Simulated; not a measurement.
# Atomic motion in the optical modes of ZrSe₂

A single layer of ZrSe₂ with a hexagonal cell, 3.3 Å from its lowest to its highest nuclei; a = 3.613 Å in the plane. Drawn is one of the zone-centre modes. The arrows give direction and relative size of each atom's displacement. Modes computed with LDA by linear response (a plane-wave cutoff of 420 eV and 9 × 9 × 1 k-points).

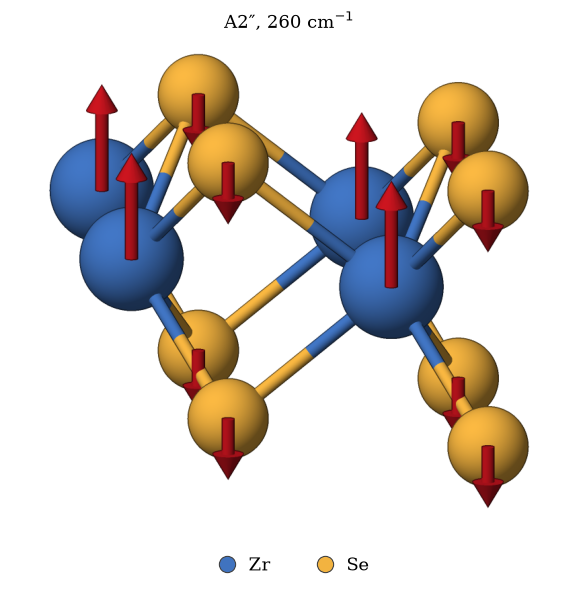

The A2″ mode at 260 cm⁻¹: Zr has 63 % of the kinetic energy.

Measured cost: 65 s on 4 threads of Arm Neoverse V1, shared host (DFPT phonons, LDA, ZrSe2, 3 atoms, k-mesh 9×9×1, cutoff 420 eV).
